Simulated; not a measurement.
```xyz
5

O    -1.3430   -1.0035    0.4030
Ge   -0.9093    0.6374   -0.1660
S     1.3423    0.3397   -0.2083
H    -0.6395   -1.6410    0.5673
H     1.5995    1.5938   -0.6374
```

Theory: RKS r2SCANh/def2-SVPD.

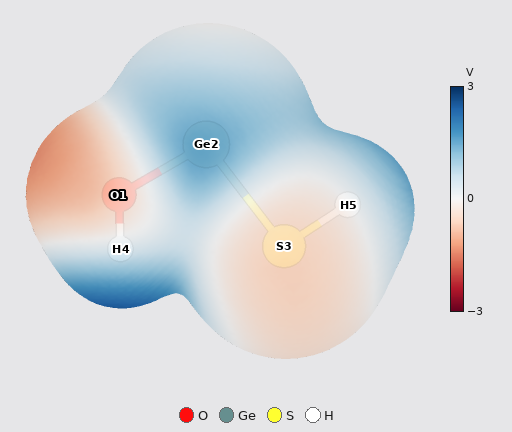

GeH2OS. The molecular electrostatic potential painted on the density surface at 0.002 e/bohr³, seen across its widest extent; red is negative and blue positive.

Q: Where is the surface potential most negative and most positive?

A: The most negative region (about −1.3 V) lies over O1, the most positive (about +2.4 V) over H4. O1 is a likely acceptor of a hydrogen bond.

Timing: the r2SCANh/def2-SVPD relaxation behind this (5 atoms in its input) needed 24 s (wall time) on 2 threads of Arm Neoverse V2, with a peak memory of 0.24 GiB. The host was shared with other jobs. The program was a development build.
